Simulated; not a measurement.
```sh
dft run in.yaml --threads 2 --pin off --events-out ev --progress --plain --max-ram 4352MiB
```

```yaml
crystal:
  periodic: [false, false, false]
  atoms:
    - {symbol: C, position_ang: [-0.858337, 1.002957, -0.361187]}
    - {symbol: Si, position_ang: [0.054356, -0.478640, -0.282485]}
    - {symbol: C, position_ang: [1.503300, -1.084613, 0.466110]}
    - {symbol: F, position_ang: [1.754210, -2.330994, 0.951454]}
    - {symbol: H, position_ang: [-1.129342, 1.580335, 0.518191]}
    - {symbol: H, position_ang: [-1.324186, 1.310954, -1.292082]}
basis:
  gaussian: {orbitals: "def2-TZVPPD.json"}
total_charge: -1
hamiltonian: {xc: pbe0, dispersion: d4}
output: {orbitals: {seedname: orbitals}}
```

Describe the molecule in this file.

Formula C2H2FSi(-). This geometry has C1 symmetry. Coordination: 1 C trigonal planar; 1 Si bent; 1 C bent.

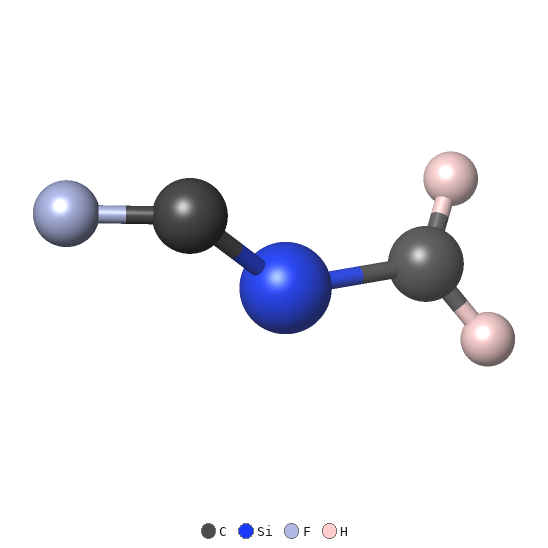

Run time: the PBE0-D4/def2-TZVPPD run behind this (6 atoms in its input) took 2.9 s of wall time on 2 threads of Arm Neoverse V2. The host was shared, and the program was a development build.
